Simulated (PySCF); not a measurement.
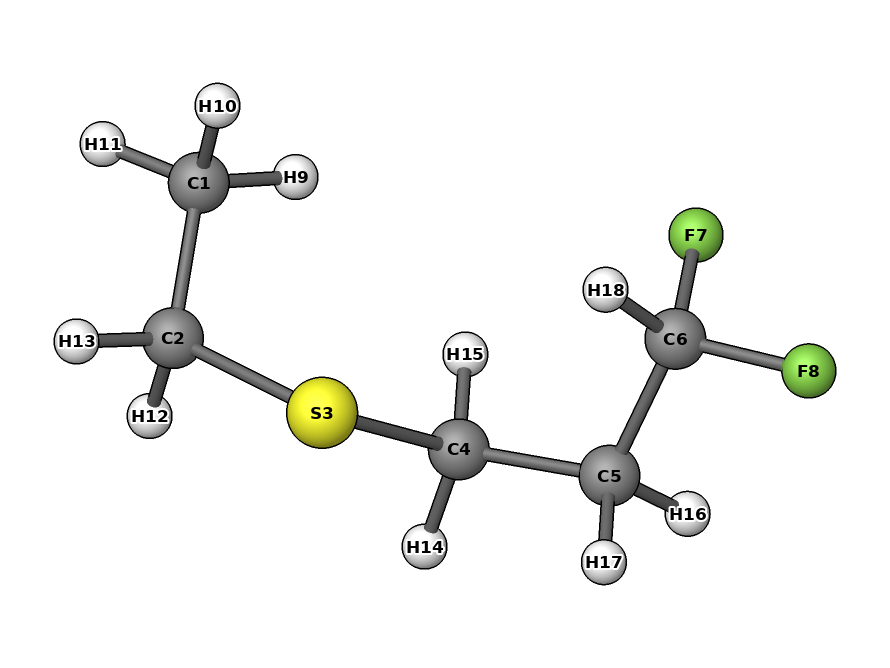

The questions are on isotropic NMR shieldings of the H atoms. Computed geometry: PBE0-D3(BJ)/def2-SVP optimisation. No frequency run is at hand to confirm it as a minimum. Level of theory: GIAO PBE0/pcSseg-1 NMR shielding, non-relativistic, IEF-PCM tetrahydrofuran (PySCF 2.14.0).

Which H atom is the most shielded (lowest chemical shift)?

H10 (30.34 ppm).

Which H atom is the least shielded (highest chemical shift)?

H18 (25.03 ppm).

How wide is the range of H shifts?

5.31 ppm.

Give the isotropic NMR shieldings of the H atoms atom by atom.

| atom | σ (ppm) |
| --- | --- |
| H9 | 29.80 |
| H10 | 30.34 |
| H11 | 29.95 |
| H12 | 28.77 |
| H13 | 28.92 |
| H14 | 28.54 |
| H15 | 28.65 |
| H16 | 29.17 |
| H17 | 29.49 |
| H18 | 25.03 |

The PBE0/pcSseg-1 NMR shielding run behind this (18 atoms in its input) needed 31 s of wall time on one thread of Intel Xeon Platinum 8488C, with a peak memory of 1 GiB. The host was shared with other jobs, which can slow a run.
